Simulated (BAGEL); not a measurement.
# PBE0/6-31G(d) (density fitting with qzvpp-jkfit, spherical functions) run of VHO2F2 (SMILES [O]=[V]([OH])([F])[F])

Aim: the energy change on altering one bond length of VHO2F2 at PBE0/6-31G* (density fitting with qzvpp-jkfit, spherical functions), from 2 runs. 

The calculation is run with BAGEL 1.2.2.

1 further run of the same task is left out (it didn't finish). Runs told in other sessions of the task aren't counted.

## (1) The system as given

The species is VHO2F2 (6 atoms), meant as a singlet with charge 0. As SMILES, `[O]=[V]([OH])([F])[F]`. Geometry: relaxed at PBE0-D4/def2-TZVP. This is one conformer, not always the lowest.

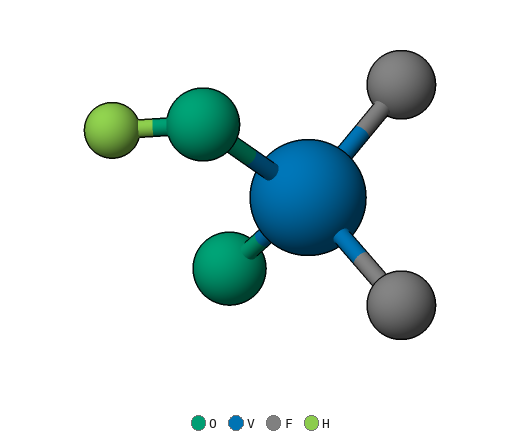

Viewed from a chosen angle; oxygen teal, vanadium blue, fluorine grey, hydrogen green.

## (2) The energy at PBE0/6-31G(d) (density fitting with qzvpp-jkfit, spherical functions)

File input.json:

```json
{ "bagel": [

{
  "title": "molecule",
  "basis": "6-31gs.json",
  "df_basis": "qzvpp-jkfit",
  "angstrom": "true",
  "geometry": [
    { "atom": "O", "xyz": [      -1.305300,      -0.128400,       0.919300 ] },
    { "atom": "V", "xyz": [      -0.290000,       0.188500,      -0.203700 ] },
    { "atom": "O", "xyz": [       1.240700,      -0.516700,       0.229200 ] },
    { "atom": "F", "xyz": [      -0.853200,      -0.493300,      -1.682400 ] },
    { "atom": "F", "xyz": [      -0.128000,       1.897400,      -0.352000 ] },
    { "atom": "H", "xyz": [       1.377800,      -1.011400,       1.043400 ] }
  ]
},

{
  "title": "ks",
  "xc_func": "pbe0",
  "charge": 0
},

{
  "title": "print",
  "file": "orbitals.molden",
  "orbitals": "true"
}

]}
```

The basis set 6-31G* is read from a file made from the Basis Set Exchange's data (not shown).

The run is started by

```sh
$ BAGEL_NUM_THREADS=1 BAGEL input.json > input.out
```

Log:

```text
* using 1 threads per process

  ===============================================================
  ===============================================================

  *** Geometry ***

  { "atom" : "O", "xyz" : [     -2.466660,     -0.242641,      1.737225 ] },
  { "atom" : "V", "xyz" : [     -0.548021,      0.356213,     -0.384937 ] },
  { "atom" : "O", "xyz" : [      2.344583,     -0.976421,      0.433125 ] },
  { "atom" : "F", "xyz" : [     -1.612314,     -0.932202,     -3.179275 ] },
  { "atom" : "F", "xyz" : [     -0.241885,      3.585566,     -0.665184 ] },
  { "atom" : "H", "xyz" : [      2.603665,     -1.911269,      1.971740 ] },

  Number of auxiliary basis functions:      590

  Since a DF basis is specified, we compute 2- and 3-index integrals:
    o Being stored without compression. Storage requirement is 0.040 GB

  Number of basis functions:       92
  Number of electrons      :       58

    * METHOD: MOLECULE                             0.36

  *** Kohn-Sham DFT ***

    * Removing 10991 points whose weight is below 1.00e-10
    * Grid points: 78445

  === Nuclear Repulsion ===
   343.0034034373

       - DIIS with orbital gradients will be used.

  === KS iteration (pbe0 / 6-31gs.json) ===
      0      -1154.81748561          0.16803416           0.31
      1      -1221.68142168          0.16387609           0.29
      2      -1149.07839617          0.29290017           0.29
      3      -1257.48063432          0.16512505           0.29
      4      -1279.58771771          0.15427492           0.30
      5      -1292.09698987          0.06919148           0.30
      6      -1284.41847946          0.14493266           0.29
      7      -1282.10658622          0.09935713           0.30
      8      -1292.96532496          0.03983964           0.30
      9      -1293.19836394          0.05263408           0.30
     10      -1294.00918310          0.02630485           0.30
     11      -1294.01313230          0.02453653           0.30
     12      -1294.26785397          0.00422894           0.30
     13      -1294.27417547          0.00263731           0.30
     14      -1294.27786005          0.00058755           0.30
     15      -1294.27805555          0.00018881           0.30
     16      -1294.27807053          0.00012758           0.30
     17      -1294.27807799          0.00003228           0.29
     18      -1294.27807823          0.00002240           0.30
     19      -1294.27807849          0.00000162           0.30
     20      -1294.27807850          0.00000135           0.30
     21      -1294.27807850          0.00000129           0.30
     22      -1294.27807850          0.00000039           0.30
     23      -1294.27807850          0.00000044           0.30
     24      -1294.27807850          0.00000021           0.30
     25      -1294.27807850          0.00000009           0.30
     26      -1294.27807850          0.00000001           0.30
     27      -1294.27807850          0.00000001           0.30
     28      -1294.27807850          0.00000001           0.30
    * SCF iteration converged.

    * Permanent dipole moment:
           (   -0.530114,     0.479738,    -0.573051) a.u.

    * METHOD: KS                                   8.96

    * METHOD: PRINT                                0.01

  ===============================================================
```

Run time: 9.6 s. Hardware: 1 thread of Arm Neoverse V2, shared host; peak memory 0.39 GiB.

## (3) The distorted shape, same level

File input.json:

```json
{ "bagel": [

{
  "title": "molecule",
  "basis": "6-31gs.json",
  "df_basis": "qzvpp-jkfit",
  "angstrom": true,
  "geometry": [
    { "atom": "O", "xyz": [   -1.534949,   -0.022600,    0.854353 ] },
    { "atom": "V", "xyz": [   -0.519649,    0.294300,   -0.268647 ] },
    { "atom": "O", "xyz": [    1.240700,   -0.516700,    0.229200 ] },
    { "atom": "F", "xyz": [   -1.082849,   -0.387500,   -1.747347 ] },
    { "atom": "F", "xyz": [   -0.357649,    2.003200,   -0.416947 ] },
    { "atom": "H", "xyz": [    1.377800,   -1.011400,    1.043400 ] }
  ]
},
{
  "title": "ks",
  "xc_func": "pbe0"
},
{
  "title": "print",
  "file": "orbitals.molden",
  "orbitals": true
}

]}
```

The basis set 6-31G* is read from a file made from the Basis Set Exchange's data (not shown).

The run is started by

```sh
$ BAGEL_NUM_THREADS=1 BAGEL input.json > input.out
```

Log:

```text
* using 1 threads per process

  ===============================================================
  ===============================================================

  *** Geometry ***

  { "atom" : "O", "xyz" : [     -2.900633,     -0.042708,      1.614493 ] },
  { "atom" : "V", "xyz" : [     -0.981994,      0.556146,     -0.507669 ] },
  { "atom" : "O", "xyz" : [      2.344583,     -0.976421,      0.433125 ] },
  { "atom" : "F", "xyz" : [     -2.046288,     -0.732269,     -3.302007 ] },
  { "atom" : "F", "xyz" : [     -0.675859,      3.785499,     -0.787916 ] },
  { "atom" : "H", "xyz" : [      2.603665,     -1.911269,      1.971740 ] },

  Number of auxiliary basis functions:      590

  Since a DF basis is specified, we compute 2- and 3-index integrals:
    o Being stored without compression. Storage requirement is 0.040 GB

  Number of basis functions:       92
  Number of electrons      :       58

    * METHOD: MOLECULE                             0.36

  *** Kohn-Sham DFT ***

    * Removing 10606 points whose weight is below 1.00e-10
    * Grid points: 78830

  === Nuclear Repulsion ===
   332.0645536782

       - DIIS with orbital gradients will be used.

  === KS iteration (pbe0 / 6-31gs.json) ===
      0      -1153.78695925          0.16389726           0.31
      1      -1198.58436886          0.16934770           0.29
      2      -1167.76174492          0.32922996           0.29
      3      -1249.41997294          0.13952612           0.30
      4      -1291.66760465          0.06638265           0.30
      5      -1280.41159897          0.15843643           0.30
      6      -1284.54510900          0.13091310           0.30
      7      -1288.23583788          0.07718727           0.30
      8      -1293.46780909          0.03468269           0.30
      9      -1292.37418758          0.07384612           0.30
     10      -1292.06944096          0.08101320           0.29
     11      -1292.99214172          0.06099307           0.29
     12      -1293.24406827          0.05369147           0.29
     13      -1294.06427620          0.02147706           0.29
     14      -1294.20422684          0.00942906           0.29
     15      -1294.24754504          0.00222665           0.29
     16      -1294.24987926          0.00093822           0.29
     17      -1294.25033485          0.00025505           0.30
     18      -1294.25036882          0.00007799           0.30
     19      -1294.25037196          0.00003383           0.30
     20      -1294.25037243          0.00001162           0.29
     21      -1294.25037248          0.00000587           0.29
     22      -1294.25037250          0.00000185           0.30
     23      -1294.25037250          0.00000120           0.30
     24      -1294.25037250          0.00000073           0.29
     25      -1294.25037250          0.00000020           0.29
     26      -1294.25037250          0.00000015           0.29
     27      -1294.25037250          0.00000009           0.29
     28      -1294.25037250          0.00000004           0.29
     29      -1294.25037250          0.00000003           0.29
     30      -1294.25037250          0.00000002           0.30
     31      -1294.25037250          0.00000001           0.30
    * SCF iteration converged.

    * Permanent dipole moment:
           (   -0.111726,     0.286098,    -0.453145) a.u.

    * METHOD: KS                                   9.75

    * METHOD: PRINT                                0.01

  ===============================================================
```

It took 11 s on 1 thread of Arm Neoverse V2, shared host; peak memory 0.39 GiB.

## (4) Outcome

Level: PBE0/6-31G* (density fitting with qzvpp-jkfit, spherical functions).

| quantity | value |
| --- | --- |
| first shape: total energy | -1294.27808 Eh |
| first shape: dipole moment | 2.33 D |
| first shape: HOMO energy | -10.56 eV |
| first shape: LUMO energy | -3.17 eV |
| first shape: HOMO–LUMO gap | 7.39 eV |
| distorted shape: total energy | -1294.25037 Eh |
| distorted shape: dipole moment | 1.39 D |
| distorted shape: HOMO energy | -9.29 eV |
| distorted shape: LUMO energy | -3.83 eV |
| distorted shape: HOMO–LUMO gap | 5.46 eV |
| energy change with the V2–O3 bond stretched from 1.740 to 2.001 Å | 0.754 eV |

What this shows: With the V2–O3 bond stretched from 1.740 to 2.001 Å the energy rises by 0.75 eV (72.7 kJ/mol). The first shape isn't relaxed at this level, so the change isn't measured from a minimum.
